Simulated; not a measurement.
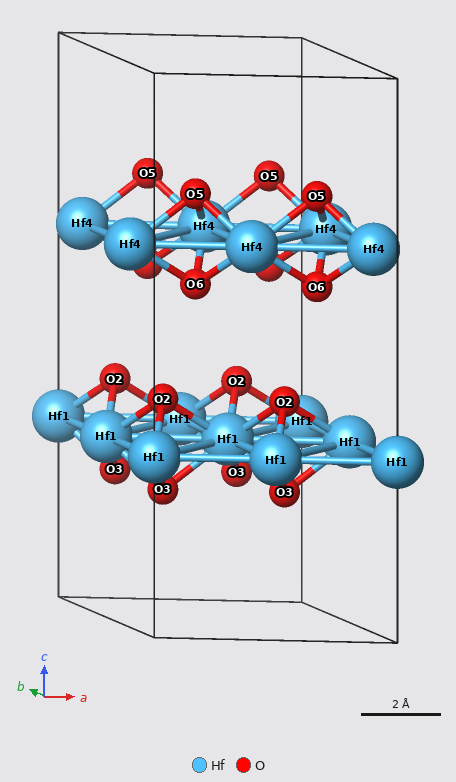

**Figure 1.** The structure (ball-and-stick view of the 2 × 2 repeat of the cell, with the vacuum cut short, seen slightly off an axis; atoms are numbered from 1 in the order of the input).

## Mending a single-point calculation on HfO2

System: HfO2 (slab, 6 atoms in the cell).
Method of the first run: DFT, PBE, dispersion d3bj, plane waves, PAW, PAW set soft_1.

Text and figures count atoms from 1; the logs count them from 0 in places.

## The input, the first run
```yaml
crystal:
  lattice:
    - [3.1091091925, 0.0, 0.0]
    - [-1.5545545962, 2.6925675438, 0.0]
    - [0.0, 0.0, 22.1636674688]
  atoms:
    - { symbol: Hf, position: [0.0, 0.0, 0.2556398608] }
    - { symbol: O, position: [0.3333333333, 0.6666666667, 0.3082447318] }
    - { symbol: O, position: [0.3333333333, 0.6666666667, 0.2030349899] }
    - { symbol: Hf, position: [1.0, 1.5, 0.491694374] }
    - { symbol: O, position: [0.6666666667, 0.8333333333, 0.544299245] }
    - { symbol: O, position: [0.6666666667, 0.8333333333, 0.439089503] }
basis:
  ecutwfc: 420
kpoints:
  mp_grid: { grid: [9, 9, 1] }
hamiltonian:
  xc: pbe
  pseudopotentials: { kind: paw, paw: { folder: soft_1 } }
  dispersion: d3bj
scf:
  occupations: { method: gaussian, width: 0.05 }
  max_iter: 80
output:
  forces: true
  eigenvalues: true
efield:
  axis: 3
  dipole_correction: true
  ramp_width: 0.04
magnetization:
  spin_polarized: many
```

Launched with:
```bash
dft run input.yaml --threads 1 --pin off --max-ram 3072MiB --backend cpu --events-out ev --progress --plain --runs-dir out
```

Hardware: 1 thread of Arm Neoverse V2, 24 GiB of memory available, shared host.

## Output (the first run)
```
Error: YAML parse error: error: line 32 column 19: invalid boolean (strict mode expects true/false)
  --> <input>:32:19
   |
30 |   ramp_width: 0.04
31 | magnetization:
32 |   spin_polarized: many
   |                   ^ invalid boolean (strict mode expects true/false)
```

What should be changed in this input?

Answer. A setting was made wrong on purpose: a value of the wrong type (`magnetization.spin_polarized`). The program refused the input: “YAML parse error: error: line 32 column 19: invalid boolean (strict mode expects true/false) --> <input>:32:19 | 30 | ramp_width: 0.04 31 | magnetization: 32 | spin_polarized: many | ^ invalid boolean (strict mode expects true/false)”

A run of the same system that converges differs from this input as follows (lines with − go, lines with + come):
```diff
-  max_iter: 80
-magnetization:
-  spin_polarized: many
```

## Output, shortened to warnings, some set-up lines, iterations and results (the second run)
```
Basis set: ecut = 420 eV, 3615 PW (Γ), exchange–correlation on 48×48×300 points (8 copies of the dense FFT grid, shifted against one another)
Symmetry: 2 space group operations
k-points: 25 of 81 (time reversal used)
Initial density: superposition of atomic densities (neutral atoms: chi_scale 0, normalization atom)
[...]
SCF iter   1: F=—  HF=-33729.187605 eV  |F-HF|=—  |Δ(HF+E_count)|=         —  Δρ=1.21e-1  dr2=3.11e1  ethr=3.10e-3  p=0.000 e·Å  D=8.30e-8 V/Å  ΔV_dip=-0.00 eV  …
SCF iter   2: F=—  HF=-33722.198408 eV  |F-HF|=—  |Δ(HF+E_count)|=    6.99e0  Δρ=6.34e-2  dr2=4.20e0  ethr=3.10e-3  p=0.000 e·Å  D=1.04e-5 V/Å  ΔV_dip=-0.00 eV  …
SCF iter   3: F=—  HF=-33721.338522 eV  |F-HF|=—  |Δ(HF+E_count)|=   8.60e-1  Δρ=1.96e-2  dr2=5.56e-1  ethr=3.10e-3  p=-0.000 e·Å  D=-2.55e-5 V/Å  ΔV_dip=0.00 eV  …
SCF iter   4: F=—  HF=-33721.311713 eV  |F-HF|=—  |Δ(HF+E_count)|=   2.68e-2  Δρ=7.62e-3  dr2=1.13e-1  ethr=7.32e-4  p=0.000 e·Å  D=7.17e-5 V/Å  ΔV_dip=-0.00 eV  …
SCF iter   5: F=—  HF=-33721.253472 eV  |F-HF|=—  |Δ(HF+E_count)|=   5.82e-2  Δρ=2.56e-3  dr2=1.85e-2  ethr=1.49e-4  p=-0.000 e·Å  D=-5.23e-5 V/Å  ΔV_dip=0.00 eV  …
SCF iter   6: F=—  HF=-33721.249841 eV  |F-HF|=—  |Δ(HF+E_count)|=   3.63e-3  Δρ=1.65e-3  dr2=7.73e-3  ethr=2.44e-5  p=0.000 e·Å  D=1.43e-4 V/Å  ΔV_dip=-0.00 eV  …
SCF iter   7: F=—  HF=-33721.249617 eV  |F-HF|=—  |Δ(HF+E_count)|=   2.24e-4  Δρ=1.08e-3  dr2=3.39e-3  ethr=1.02e-5  p=-0.000 e·Å  D=-8.04e-5 V/Å  ΔV_dip=0.00 eV  …
SCF iter   8: F=—  HF=-33721.249174 eV  |F-HF|=—  |Δ(HF+E_count)|=   4.43e-4  Δρ=2.66e-4  dr2=1.75e-4  ethr=4.46e-6  p=-0.000 e·Å  D=-1.48e-5 V/Å  ΔV_dip=0.00 eV  …
SCF iter   9: F=—  HF=-33721.249186 eV  |F-HF|=—  |Δ(HF+E_count)|=   1.19e-5  Δρ=9.76e-5  dr2=3.24e-5  ethr=2.30e-7  p=-0.000 e·Å  D=-1.19e-5 V/Å  ΔV_dip=0.00 eV  …
SCF iter  10: F=—  HF=-33721.249229 eV  |F-HF|=—  |Δ(HF+E_count)|=   4.32e-5  Δρ=1.53e-5  dr2=5.98e-7  ethr=4.26e-8  p=-0.000 e·Å  D=-2.91e-6 V/Å  ΔV_dip=0.00 eV  …
SCF iter  11: F=-33721.249229 eV  HF=-33721.249229 eV  |F-HF|=8.40e-8  |Δ(HF+E_count)|=   1.16e-7  Δρ=8.06e-6  dr2=9.53e-8  ethr=1.32e-10  p=0.000 e·Å  D=2.40e-6 V/Å  …
SCF 1 converged in 11 iterations: F = -33721.249229 eV  dr2 = 9.53e-8
SCF converged after 11 iterations
Free energy (F): -33721.249229 eV
Harris-Foulkes:  -33721.249229 eV  (|F-HF|=8.40e-8)
Internal energy: -33721.249229 eV  (E = F + TS)
E sigma→0 (E₀):  -33721.249229 eV
Fermi energy:    0.962161 eV
Dipole field:    D = -0.000024 V/Å  (p = -0.000024 e·Å, saw-weighted, corrected)
Work function:   Φ+ = 7.0451 eV   Φ− = 7.0445 eV
Levels:          The Fermi level and band energies are counted from a zero that moves with the ramp; work functions are not
--- Per-component energies (eV) ---
  E_band       = -1110.177136
  E_kinetic    = 1484.358596
  E_local      = -94311.926119  (includes V_loc(G=0)·N_el)
  E_nonlocal   = 334.520228
  E_hartree    = 46276.937711
  E_xc         = -818.701891
  E_vxc        = -873.951714  (∫ρ·V_xc dr)
  E_paw        = -16048.295058  (= ΣΔE_a)
  E_vpaw       = -297.074071  (= ΣTr[D̂ρ^β])
  E_aug_tail   = 0.003170  (compensation charges beyond the density's cutoff)
  E_efield     = 0.000000  (sawtooth field / dipole correction)
  E_vefield    = 0.000000  (∫n·V_field dr)
  E_ewald      = 29362.711358
  E_disp       = -0.857224  (pairwise vdW)
  E_smearing   = -0.000000  (= −TS)
  E_closure    = -0.000000  (closes the sum)
  Σ components = -33721.249229   (vs F -33721.249229, Δ=0.00e0)
--- Forces (eV/Å), atoms counted from 1 ---
  atom   1  Hf    -0.00349875    -0.00202001     0.04604338
  atom   2  O     -0.05749228    -0.03319319    -0.04155594
  atom   3  O      0.01131414     0.00653222     0.00029571
  atom   4  Hf     0.00349890     0.00202009    -0.04608925
  atom   5  O     -0.01131323    -0.00653170    -0.00036436
  atom   6  O      0.05749205     0.03319305     0.04167959
  max |Σ_I F_I| component: 9.15e-6 eV/Å
```

## The two runs side by side

```csv
quantity,the first run,the second run
outcome,refused,converged
free energy per atom (eV),–,−5620.2082
gap on the mesh (eV),–,1.90
work function (eV),–,7.05
largest force (eV/Å),–,0.078
SCF iterations,–,11
irreducible k-points,–,25
plane waves at Γ,–,3615
```

Notes on the second run: Spin–orbit coupling is left out, which matters for Hf.
